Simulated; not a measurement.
```xyz
6
charge 1, multiplicity 1
B     0.1077    0.8572    0.0512
C    -0.1019   -0.6684    0.2059
F    -0.2596   -1.2611    1.3129
I    -0.1154   -1.7226   -1.4919
H    -0.8591    1.5332   -0.1154
H     1.2283    1.2618    0.0373
```

Work out the structure from the coordinates.

The species is CH₂BFI⁺. This geometry has Cs symmetry. Coordination: 1 B trigonal planar; 1 C trigonal planar.

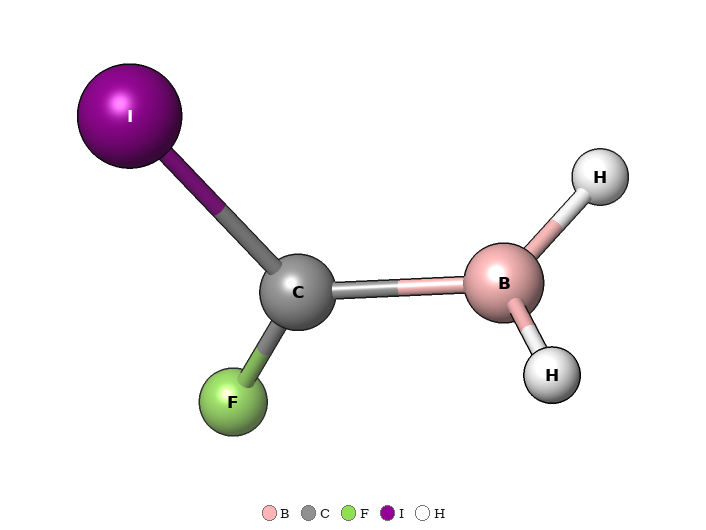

(Drawn from a calculation with the program.)

The PBE-D4/def2-TZVPP run behind this (6 atoms in its input) needed 1.3 s of wall time on 2 threads of Intel Xeon Platinum 8488C. The host was shared, so the time is rough. The program was a development build.
